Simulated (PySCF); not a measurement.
**H2InNO: density, localisation and related maps**

Input

```
# [NH2+]1[O+]=[In-2]1
import pyscf.grad
from pyscf import gto, dft

mol = gto.Mole()
mol.atom = 'input.xyz'
mol.verbose = 3
mol.charge = 0
mol.spin = 0
mol.max_memory = 3720
mol.basis = 'def2-tzvpd'
mol.ecp = {'In': 'def2-svp'}
mol.build()

mf = dft.RKS(mol, xc='pbe0')
mf = mf.density_fit(auxbasis='def2-universal-jkfit')
mf.max_cycle = 100
mf.conv_tol = 1e-09
mf.grids.level = 3
mf.kernel()
if not mf.converged:
    mf = mf.newton().run(mf.mo_coeff, mf.mo_occ)

energy = mf.e_tot
print('E = %.10f Eh' % energy)
grad = mf.Gradients().kernel()
mf.analyze()
```

Command:

```sh
OMP_NUM_THREADS=2 python run.py
```

Geometry: PBE0-D4/def2-SVP; core potentials replace the inner electrons of In.

All numbers below come from Gaussian-basis quantum chemistry of an isolated molecule with PySCF, energy and nuclear gradient, functional PBE0 (PySCF 2.14.0).

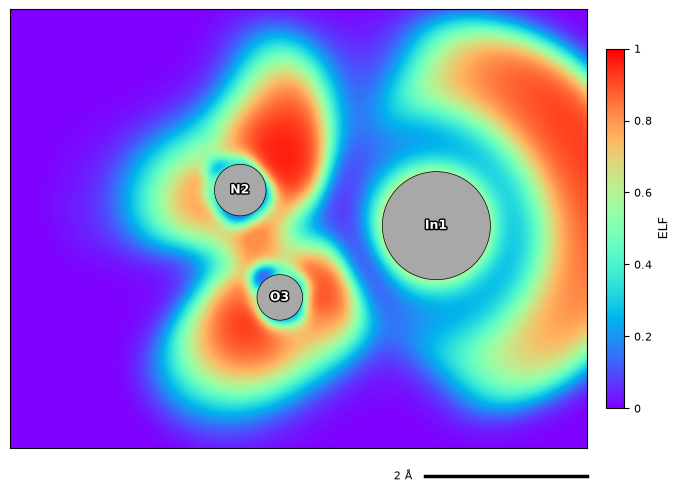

Figure 1. ELF on the plane of atoms N2, In1 and O3. Grey discs cover the atomic cores.

What do the fields say about this system?

Answer.
- The plane passes through In, N and O nuclei.
- N–O (1.41 Å): the ELF peaks at about 0.80 between the atoms; a covalent bond.
- In–O (2.13 Å): the ELF peaks at about 0.85 in the valence shell of O, 0.6 Å from its nucleus, and drops to about 0.15 between the two atoms.
- In–N (2.46 Å): the ELF is about 0.10 at the midpoint.
- The ELF also peaks beside O3, away from the bonds: lone-pair regions.

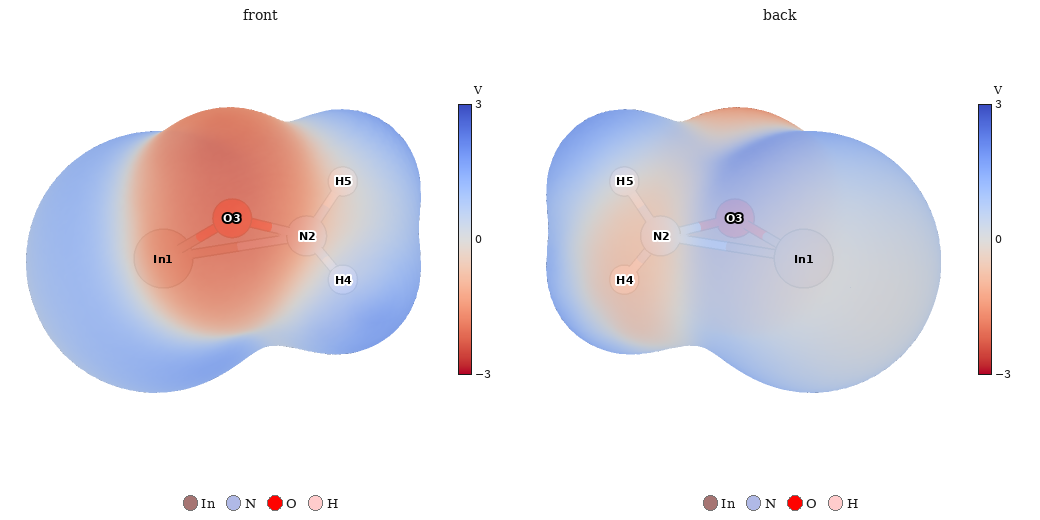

Figure 2. The molecular electrostatic potential painted on the density surface at 0.002 e/bohr³, seen from the front and from behind; the colour scale runs from red (negative) to blue (positive).

Which sites attract a positive test charge, and which a negative one?

Answer. A positive charge is drawn to the negative regions and a negative charge to the positive ones. The most negative region (about −2.0 V) lies over O3, the most positive (about +1.6 V) over H4 and H5. O3 is a likely acceptor of a hydrogen bond.

What dipole moment does the calculation give?

Answer. Its dipole moment is 1.51 D.

Cost: the PySCF run behind this (5 atoms in its input) took 20 s of wall time on 2 threads of Arm Neoverse V1. The host was shared with other jobs, which can slow a run.
